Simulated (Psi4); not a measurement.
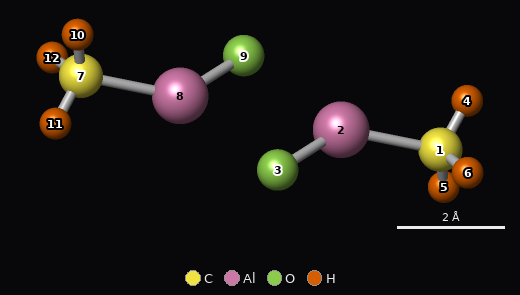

The input geometry (ball-and-stick view, seen at a tilt; atoms are numbered from 1 in the order of the input). Sticks mark near contacts. Bond lengths as drawn: Al–C 1.96 Å, Al–O 1.76 Å and C–H 1.09 Å.

# Run report: C$_{2}$H$_{6}$Al$_{2}$O$_{2}$, interaction calculation (part 1 of 2)

C$_{2}$H$_{6}$Al$_{2}$O$_{2}$, SMILES [CH3][Al]=[O].[CH3][Al]=[O], computed with SAPT0/jun-cc-pV(D+d)Z, RHF (Psi4 1.11).

The geometry comes from this level: GFN2-xTB.

Input file (c2h6al2o2.dat)
```
memory 1600 mb

molecule molecule1 {
  0 1
  C     -3.172690    -0.032590     0.385720
  Al    -1.226970    -0.011480     0.140420
  O     -0.047170    -1.153980    -0.481370
  H     -3.565340     0.983550     0.357760
  H     -3.435600    -0.474920     1.346260
  H     -3.643880    -0.621750    -0.400490
  --
  0 1
  C      3.871000     0.093270    -0.448550
  Al     1.925320     0.070570    -0.202960
  O      0.744530     1.213480     0.419750
  H      4.137540     0.623400    -1.362290
  H      4.251840    -0.925380    -0.517370
  H      4.350410     0.599780     0.388880
  symmetry c1
  no_reorient
  no_com
}

set globals {
  basis jun-cc-pV(D+d)Z
  reference rhf
  scf_type df
  freeze_core true
}

e, wfn = energy("sapt0", return_wfn=True)
```

Run on 1 thread of AMD EPYC (Zen 3), 24 GiB of memory available, shared host.

Run as:
```bash
psi4 c2h6al2o2.dat c2h6al2o2.out -n 1
```

Log
```
Psi4 1.11 release

   => Loading Basis Set <=

    Name: JUN-CC-PV(D+D)Z
    Role: ORBITAL
    Keyword: BASIS

   => Loading Basis Set <=

    Name: JUN-CC-PV(D+D)Z
    Role: ORBITAL
    Keyword: BASIS

  //>>>>>>>>>>>>>>>>>>>>>>>>>>>>>>>>>>>//
  //              Dimer HF             //
  //<<<<<<<<<<<<<<<<<<<<<<<<<<<<<<<<<<<//

   => Loading Basis Set <=

    Name: JUN-CC-PV(D+D)Z
    Role: ORBITAL
    Keyword: BASIS

         ---------------------------------------------------------
                                   SCF
                              RHF Reference
                        1 Threads,   1525 MiB Core
         ---------------------------------------------------------

  ==> Geometry <==

    Molecular point group: c1
    Full point group: C1

    Geometry (in Angstrom), charge = 0, multiplicity = 1:

       Center              X                  Y                   Z               Mass
    ------------   -----------------  -----------------  -----------------  -----------------
         C           -3.172690000000    -0.032590000000     0.385720000000    12.000000000000
         AL          -1.226970000000    -0.011480000000     0.140420000000    26.981538530000
         O           -0.047170000000    -1.153980000000    -0.481370000000    15.994914619570
         H           -3.565340000000     0.983550000000     0.357760000000     1.007825032230
         H           -3.435600000000    -0.474920000000     1.346260000000     1.007825032230
         H           -3.643880000000    -0.621750000000    -0.400490000000     1.007825032230
         C            3.871000000000     0.093270000000    -0.448550000000    12.000000000000
         AL           1.925320000000     0.070570000000    -0.202960000000    26.981538530000
         O            0.744530000000     1.213480000000     0.419750000000    15.994914619570
         H            4.137540000000     0.623400000000    -1.362290000000     1.007825032230
         H            4.251840000000    -0.925380000000    -0.517370000000     1.007825032230
         H            4.350410000000     0.599780000000     0.388880000000     1.007825032230

  Running in c1 symmetry.

  Rotational constants: A =      0.29082  B =      0.03048  C =      0.02788 [cm^-1]
  Rotational constants: A =   8718.42976  B =    913.81718  C =    835.69275 [MHz]
  Nuclear repulsion =  296.695274290453540

  Charge       = 0
  Multiplicity = 1
  Electrons    = 60
  Nalpha       = 30
  Nbeta        = 30

  ==> Algorithm <==

  SCF Algorithm Type is DF.
  DIIS enabled.
  MOM disabled.
  Fractional occupation disabled.
  Guess Type is SAD.
  Energy threshold   = 1.00e-08
  Density threshold  = 1.00e-08
  Integral threshold = 1.00e-12

  ==> Primary Basis <==

  Basis Set: JUN-CC-PV(D+D)Z
    Blend: JUN-CC-PV(D+D)Z
    Number of shells: 72
    Number of basis functions: 156
    Number of Cartesian functions: 164
    Spherical Harmonics?: true
    Max angular momentum: 2

   => Loading Basis Set <=

    Name: (JUN-CC-PV(D+D)Z AUX)
    Role: JKFIT
    Keyword: DF_BASIS_SCF

  ==> Integral Setup <==

  DFHelper Memory: AOs need 0.125 GiB; user supplied 1.118 GiB.
  SCF_SUBTYPE=INCORE selected. In-core MEM_DF algorithm will be used.
  Using in-core AOs.

  ==> MemDFJK: Density-Fitted J/K Matrices <==

    J tasked:                   Yes
    K tasked:                   Yes
    wK tasked:                   No
    Memory [MiB]:              1144
    Algorithm:                 Core
    Schwarz Cutoff:           1E-12
    Mask sparsity (%):       7.0513
    Fitting Condition:        1E-10

   => Auxiliary Basis Set <=

  Basis Set: (JUN-CC-PV(D+D)Z AUX)
    Blend: JUN-CC-PVDZ-JKFIT
    Number of shells: 240
    Number of basis functions: 696
    Number of Cartesian functions: 794
    Spherical Harmonics?: true
    Max angular momentum: 3

  Minimum eigenvalue in the overlap matrix is 5.3444775549E-04.
  Reciprocal condition number of the overlap matrix is 7.0580662809E-05.
    Using symmetric orthogonalization.

  ==> Pre-Iterations <==

  SCF Guess: Superposition of Atomic Densities via on-the-fly atomic UHF (no occupation information).

   -------------------------
    Irrep   Nso     Nmo
   -------------------------
     A        156     156
   -------------------------
    Total     156     156
   -------------------------

  ==> Iterations <==

                           Total Energy        Delta E     RMS |[F,P]|

   @DF-RHF iter SAD:  -710.49110094247192   -7.10491e+02   0.00000e+00
   @DF-RHF iter   1:  -712.39766220300680   -1.90656e+00   6.39305e-03 ADIIS/DIIS
   @DF-RHF iter   2:  -712.56112320573334   -1.63461e-01   5.53838e-03 ADIIS/DIIS
   @DF-RHF iter   3:  -712.86102343427001   -2.99900e-01   6.07369e-04 ADIIS/DIIS
   @DF-RHF iter   4:  -712.86618833190028   -5.16490e-03   1.77769e-04 ADIIS/DIIS
   @DF-RHF iter   5:  -712.86696615724577   -7.77825e-04   3.78008e-05 DIIS
   @DF-RHF iter   6:  -712.86702037186649   -5.42146e-05   9.24729e-06 DIIS
   @DF-RHF iter   7:  -712.86702495615464   -4.58429e-06   3.32303e-06 DIIS
   @DF-RHF iter   8:  -712.86702555281875   -5.96664e-07   1.94156e-06 DIIS
   @DF-RHF iter   9:  -712.86702565338942   -1.00571e-07   7.91512e-07 DIIS
   @DF-RHF iter  10:  -712.86702568198348   -2.85941e-08   2.11198e-07 DIIS
   @DF-RHF iter  11:  -712.86702568511407   -3.13059e-09   5.75901e-08 DIIS
   @DF-RHF iter  12:  -712.86702568533144   -2.17369e-10   1.14247e-08 DIIS
   @DF-RHF iter  13:  -712.86702568533838   -6.93490e-12   3.08510e-09 DIIS
  Energy and wave function converged.

  ==> Post-Iterations <==

    Orbital Energies [Eh]
    ---------------------

    Doubly Occupied:

       1A    -58.511129     2A    -58.510781     3A    -20.473107
       4A    -20.473089     5A    -11.237093     6A    -11.236954
       7A     -4.915893     8A     -4.915598     9A     -3.232845
      10A     -3.232548    11A     -3.229960    12A     -3.229667
      13A     -3.227275    14A     -3.226970    15A     -1.161197
      16A     -1.134222    17A     -0.950647    18A     -0.950301
      19A     -0.573019    20A     -0.572564    21A     -0.571223
      22A     -0.571092    23A     -0.520987    24A     -0.496430
      25A     -0.457235    26A     -0.424401    27A     -0.421717
      28A     -0.410041    29A     -0.371155    30A     -0.350623

    Virtual:

      31A      0.018507    32A      0.023260    33A      0.034743
      34A      0.043585    35A      0.044054    36A      0.049322
      37A      0.051496    38A      0.079009    39A      0.095781
      40A      0.102688    41A      0.113493    42A      0.116315
      43A      0.125289    44A      0.128872    45A      0.129838
      46A      0.145591    47A      0.151022    48A      0.155067
      49A      0.172742    50A      0.178888    51A      0.189133
      52A      0.217727    53A      0.250153    54A      0.257583
      55A      0.260448    56A      0.274713    57A      0.294758
      58A      0.301363    59A      0.305281    60A      0.320151
      61A      0.324010    62A      0.344370    63A      0.400119
      64A      0.412308    65A      0.418864    66A      0.420952
      67A      0.430058    68A      0.430445    69A      0.437112
      70A      0.454456    71A      0.469583    72A      0.480126
      73A      0.496304    74A      0.517697    75A      0.522097
      76A      0.533105    77A      0.538944    78A      0.546591
      79A      0.547772    80A      0.558449    81A      0.631315
      82A      0.660795    83A      0.710323    84A      0.738985
      85A      0.771844    86A      0.792507    87A      0.799662
      88A      0.816795    89A      0.839050    90A      0.849650
      91A      0.903084    92A      0.903842    93A      0.927095
      94A      0.937155    95A      0.983713    96A      1.068973
      97A      1.090677    98A      1.121048    99A      1.270866
     100A      1.306602   101A      1.334852   102A      1.358933
     103A      1.421310   104A      1.473170   105A      1.520519
     106A      1.593234   107A      1.663207   108A      1.664881
     109A      1.668104   110A      1.675411   111A      1.708476
     112A      1.745288   113A      1.862140   114A      1.883787
     115A      1.896541   116A      1.900455   117A      1.901618
     118A      1.928537   119A      2.000550   120A      2.002986
     121A      2.021256   122A      2.024929   123A      2.201779
     124A      2.219205   125A      2.310377   126A      2.329642
     127A      2.376653   128A      2.393779   129A      2.399034
     130A      2.403505   131A      2.416814   132A      2.443225
     133A      2.462183   134A      2.468194   135A      2.472438
     136A      2.530306   137A      2.546080   138A      2.552178
     139A      2.664690   140A      2.703175   141A      2.785540
     142A      2.790400   143A      2.792919   144A      2.794035
     145A      2.819394   146A      2.848467   147A      3.061568
     148A      3.091144   149A      3.105586   150A      3.137695
     151A      3.166036   152A      3.181345   153A      3.263490
     154A      3.358535   155A      3.461352   156A      3.481559

    Final Occupation by Irrep:
              A
    DOCC [    30 ]
    NA   [    30 ]
    NB   [    30 ]

  @DF-RHF Final Energy:  -712.86702568533838

   => Energetics <=

    Nuclear Repulsion Energy =            296.6952742904535398
    One-Electron Energy =               -1579.9450733225294243
    Two-Electron Energy =                 570.3827733467373946
    Total Energy =                       -712.8670256853383762

Computation Completed

Properties will be evaluated at   0.000000,   0.000000,   0.000000 [a0]

Properties computed using the SCF density matrix

 Multipole Moments:

 ------------------------------------------------------------------------------------
     Multipole            Electronic (a.u.)      Nuclear  (a.u.)        Total (a.u.)
 ------------------------------------------------------------------------------------

 L = 1.  Multiply by 2.5417464519 to convert [e a0] to [Debye]
 Dipole X            :        -39.5714621           39.5751358            0.0036737
 Dipole Y            :         -3.3893591            3.3881467           -0.0012125
 Dipole Z            :          3.5322297           -3.5341847           -0.0019550
 Magnitude           :                                                    0.0043345

 ------------------------------------------------------------------------------------

	total time  =          4 seconds =       0.07 minutes

  //>>>>>>>>>>>>>>>>>>>>>>>>>>>>>>>>>>>//
  //            Monomer A HF           //
  //<<<<<<<<<<<<<<<<<<<<<<<<<<<<<<<<<<<//

  ==> Geometry <==

    Molecular point group: c1
    Full point group: C1

    Geometry (in Angstrom), charge = 0, multiplicity = 1:

       Center              X                  Y                   Z               Mass
    ------------   -----------------  -----------------  -----------------  -----------------
         C           -3.172690000000    -0.032590000000     0.385720000000    12.000000000000
         AL          -1.226970000000    -0.011480000000     0.140420000000    26.981538530000
         O           -0.047170000000    -1.153980000000    -0.481370000000    15.994914619570
         H           -3.565340000000     0.983550000000     0.357760000000     1.007825032230
         H           -3.435600000000    -0.474920000000     1.346260000000     1.007825032230
         H           -3.643880000000    -0.621750000000    -0.400490000000     1.007825032230
      Gh(C)           3.871000000000     0.093270000000    -0.448550000000    12.000000000000
      Gh(AL)          1.925320000000     0.070570000000    -0.202960000000    26.981538530000
      Gh(O)           0.744530000000     1.213480000000     0.419750000000    15.994914619570
      Gh(H)           4.137540000000     0.623400000000    -1.362290000000     1.007825032230
      Gh(H)           4.251840000000    -0.925380000000    -0.517370000000     1.007825032230
      Gh(H)           4.350410000000     0.599780000000     0.388880000000     1.007825032230

  Running in c1 symmetry.

  Rotational constants: A =      0.29082  B =      0.03048  C =      0.02788 [cm^-1]
  Rotational constants: A =   8718.42976  B =    913.81718  C =    835.69275 [MHz]
  Nuclear repulsion =   80.761949342157976

  Charge       = 0
  Multiplicity = 1
  Electrons    = 30
  Nalpha       = 15
  Nbeta        = 15

  ==> Iterations <==

                           Total Energy        Delta E     RMS |[F,P]|

   @DF-RHF iter SAD:  -355.02475040731758   -3.55025e+02   0.00000e+00
   @DF-RHF iter   1:  -356.01137441532035   -9.86624e-01   5.14260e-03 ADIIS/DIIS
   @DF-RHF iter   2:  -355.56206328927095    4.49311e-01   8.08333e-03 ADIIS/DIIS
   @DF-RHF iter   3:  -356.33489132714988   -7.72828e-01   8.84224e-04 ADIIS/DIIS
   @DF-RHF iter   4:  -356.34595653238489   -1.10652e-02   2.39873e-04 ADIIS/DIIS
   @DF-RHF iter   5:  -356.34716200621119   -1.20547e-03   7.80427e-05 DIIS
   @DF-RHF iter   6:  -356.34740478520320   -2.42779e-04   3.11081e-05 DIIS
   @DF-RHF iter   7:  -356.34747422957219   -6.94444e-05   1.45707e-05 DIIS
   @DF-RHF iter   8:  -356.34749944655505   -2.52170e-05   6.21089e-06 DIIS
   @DF-RHF iter   9:  -356.34750409390540   -4.64735e-06   2.06690e-06 DIIS
   @DF-RHF iter  10:  -356.34750438857435   -2.94669e-07   7.35547e-07 DIIS
   @DF-RHF iter  11:  -356.34750445588185   -6.73075e-08   3.48993e-07 DIIS
   @DF-RHF iter  12:  -356.34750447285586   -1.69740e-08   1.44338e-07 DIIS
   @DF-RHF iter  13:  -356.34750447527091   -2.41505e-09   2.17871e-08 DIIS
   @DF-RHF iter  14:  -356.34750447531400   -4.30873e-11   7.20851e-09 DIIS
  Energy and wave function converged.

  ==> Post-Iterations <==

    Final Occupation by Irrep:
              A
    DOCC [    15 ]
    NA   [    15 ]
    NB   [    15 ]

  @DF-RHF Final Energy:  -356.34750447531400

   => Energetics <=

    Nuclear Repulsion Energy =             80.7619493421579762
    One-Electron Energy =                -654.4662051458911947
    Two-Electron Energy =                 217.3567513284191648
    Total Energy =                       -356.3475044753140537

Computation Completed

Properties will be evaluated at   0.000000,   0.000000,   0.000000 [a0]

Properties computed using the SCF density matrix

 Multipole Moments:

 ------------------------------------------------------------------------------------
     Multipole            Electronic (a.u.)      Nuclear  (a.u.)        Total (a.u.)
```

Time and hardware: the Psi4 run behind this (12 atoms in its input) took 21 s of wall time on one thread of AMD EPYC 7B13 (Zen 3). The machine was shared with other jobs, which can slow a run.
